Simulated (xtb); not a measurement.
**C2H4AgNO (SMILES CC#[N+][Ag-][OH]): GFN1-xTB**

What is the vertical singlet–triplet gap of C2H4AgNO at GFN1-xTB? 

The calculation is run with xtb 6.7.1.

17 further runs of the same task are left out: 17 set aside as unsound or not needed.

**1. The molecule**

C2H4AgNO has 9 atoms, charge 0, and is taken as a singlet. SMILES: `CC#[N+][Ag-][OH]`. Geometry: relaxed at PBE0-D4/def2-TZVP. This is one conformer, not always the lowest.

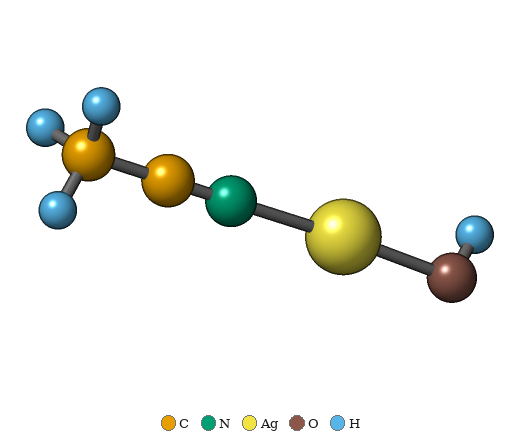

Viewed from a chosen angle; carbon amber, nitrogen teal, silver yellow, oxygen brown, hydrogen blue.

**2. Energy and gradient at GFN1-xTB**

xtb.inp

```
$chrg 0
$spin 0
$end
```

coord

```
$coord angs
     0.5555000    -2.2521000     0.3648000  C
     0.2450000    -0.8669000     0.1012000  C
    -0.0009000     0.2316000    -0.1083000  N
    -0.4482000     2.1864000    -0.4682000  Ag
    -0.8120000     4.0788000    -0.9036000  O
     1.1876000    -2.3279000     1.2510000  H
    -0.3657000    -2.8122000     0.5326000  H
     1.0836000    -2.6804000    -0.4885000  H
    -1.4450000     4.4427000    -0.2810000  H
$end
```

Command:

```console
$ xtb coord --json --gfn 1 --input xtb.inp --grad > run.log
```

Log:

```text
* xtb version 6.7.1
[...]
          :  # basis functions                  34          :
[...]
          :  # electrons                        34          :
[...]
          :  Hamiltonian                  GFN1-xTB          :
[...]
          :  net charge                          0          :
          :  unpaired electrons                  0          :
[...]
   *** convergence criteria satisfied after 11 iterations ***
[...]
         ::                     SUMMARY                     ::
         :::::::::::::::::::::::::::::::::::::::::::::::::::::
         :: total energy             -18.054173597233 Eh    ::
         :: gradient norm              0.024233845717 Eh/a0 ::
         :: HOMO-LUMO gap              2.076500941739 eV    ::
         ::.................................................::
         :: SCC energy               -18.244527019126 Eh    ::
         :: -> electrostatic           0.116254671477 Eh    ::
         :: repulsion energy           0.192774245441 Eh    ::
         :: dispersion energy         -0.002420823547 Eh    ::
         :: halogen bond corr.         0.000000000000 Eh    ::
         :: add. restraining           0.000000000000 Eh    ::
         :: total charge              -0.000000000000 e     ::
         :::::::::::::::::::::::::::::::::::::::::::::::::::::
[...]
        17        2.0000           -0.3439463              -9.3593 (HOMO)
        18                         -0.2676363              -7.2828 (LUMO)
[...]
     #   Z sym  total        # sym  WBO       # sym  WBO       # sym  WBO
 ---------------------------------------------------------------------------
     1   6 C    3.992 --     2 C    1.071     6 H    0.957     7 H    0.957
                             8 H    0.957
     2   6 C    3.951 --     3 N    2.711     1 C    1.071     4 Ag   0.125
     3   7 N    3.227 --     2 C    2.711     4 Ag   0.389
     4  47 Ag   1.467 --     5 O    0.917     3 N    0.389     2 C    0.125
     5   8 O    1.848 --     4 Ag   0.917     9 H    0.905
     6   1 H    0.999 --     1 C    0.957
     7   1 H    0.999 --     1 C    0.957
     8   1 H    0.999 --     1 C    0.957
     9   1 H    0.921 --     5 O    0.905
 ---------------------------------------------------------------------------
[...]
          | TOTAL ENERGY              -18.054173597233 Eh   |
          | GRADIENT NORM               0.024233845717 Eh/α |
          | HOMO-LUMO GAP               2.076500941739 eV   |
           -------------------------------------------------
[...]
```

Standard error:

```text
normal termination of xtb
```

Wall time 0.025 s (1 thread of Intel Xeon Platinum 8488C (Sapphire Rapids), shared host).

**3. The triplet**

xtb.inp

```
$chrg 0
$spin 2
$end
```

start.xyz

```xyz
9

C      0.55550    -2.25210     0.36480
C      0.24500    -0.86690     0.10120
N     -0.00090     0.23160    -0.10830
Ag    -0.44820     2.18640    -0.46820
O     -0.81200     4.07880    -0.90360
H      1.18760    -2.32790     1.25100
H     -0.36570    -2.81220     0.53260
H      1.08360    -2.68040    -0.48850
H     -1.44500     4.44270    -0.28100
```

Command:

```console
$ xtb start.xyz --grad --input xtb.inp --gfn 1 | tee xtb.out
```

Log:

```text
* xtb version 6.7.1
[...]
          :  # basis functions                  34          :
[...]
          :  # electrons                        34          :
[...]
          :  Hamiltonian                  GFN1-xTB          :
[...]
          :  net charge                          0          :
          :  unpaired electrons                  2          :
[...]
   *** convergence criteria satisfied after 12 iterations ***
[...]
         ::                     SUMMARY                     ::
         :::::::::::::::::::::::::::::::::::::::::::::::::::::
         :: total energy             -17.923435327414 Eh    ::
         :: gradient norm              0.194461872178 Eh/a0 ::
         :: HOMO-LUMO gap              0.076753690837 eV    ::
         ::.................................................::
         :: SCC energy               -18.113788749308 Eh    ::
         :: -> electrostatic           0.121679908954 Eh    ::
         :: repulsion energy           0.192774245441 Eh    ::
         :: dispersion energy         -0.002420823547 Eh    ::
         :: halogen bond corr.         0.000000000000 Eh    ::
         :: add. restraining           0.000000000000 Eh    ::
         :: total charge               0.000000000000 e     ::
         :::::::::::::::::::::::::::::::::::::::::::::::::::::
[...]
        18        0.8152           -0.2348683              -6.3911 (HOMO)
        19        0.1848           -0.2320477              -6.3143 (LUMO)
[...]
     #   Z sym  total        # sym  WBO       # sym  WBO       # sym  WBO
 ---------------------------------------------------------------------------
     1   6 C    3.994 --     2 C    1.067     8 H    0.964     7 H    0.963
                             6 H    0.962
     2   6 C    3.608 --     3 N    2.302     1 C    1.067     4 Ag   0.194
     3   7 N    3.190 --     2 C    2.302     4 Ag   0.768
     4  47 Ag   1.944 --     5 O    0.933     3 N    0.768     2 C    0.194
     5   8 O    1.883 --     4 Ag   0.933     9 H    0.894
     6   1 H    0.998 --     1 C    0.962
     7   1 H    1.001 --     1 C    0.963
     8   1 H    1.005 --     1 C    0.964
     9   1 H    0.914 --     5 O    0.894
 ---------------------------------------------------------------------------
[...]
          | TOTAL ENERGY              -17.923435327414 Eh   |
          | GRADIENT NORM               0.194461872178 Eh/α |
          | HOMO-LUMO GAP               0.076753690837 eV   |
           -------------------------------------------------
[...]
```

Standard error:

```text
normal termination of xtb
```

Run time: 0.029 s. Hardware: 1 thread of Intel Xeon Platinum 8488C (Sapphire Rapids), shared host.

**4. What came out**

Level: GFN1-xTB.

```
                                        quantity         value
                           singlet: total energy  -18.05417 Eh
                          singlet: dipole moment        9.66 D
                            singlet: HOMO energy      -9.36 eV
                            singlet: LUMO energy      -7.28 eV
                          singlet: HOMO–LUMO gap       2.08 eV
                      singlet: dispersion energy  -6.36 kJ/mol
               singlet: largest force on an atom    0.945 eV/Å
                           triplet: total energy  -17.92344 Eh
                          triplet: dipole moment        3.98 D
            triplet: HOMO energy (partly filled)      -6.39 eV
                            triplet: LUMO energy      -6.31 eV
                      triplet: dispersion energy  -6.36 kJ/mol
               triplet: largest force on an atom    7.960 eV/Å
vertical energy of the triplet above the singlet      3.558 eV
```

In words: The method runs without spin polarisation, so open shells lack the exchange term that lowers high spin: such gaps come out too high and can have the wrong sign. The largest force (singlet) is 0.94 eV/Å: the shape isn't a stationary point for this species at this level. At this shape the triplet lies 3.56 eV (343 kJ/mol) above the singlet. Mulliken charges (triplet) run from -0.68 on O5 to +0.56 on Ag4.
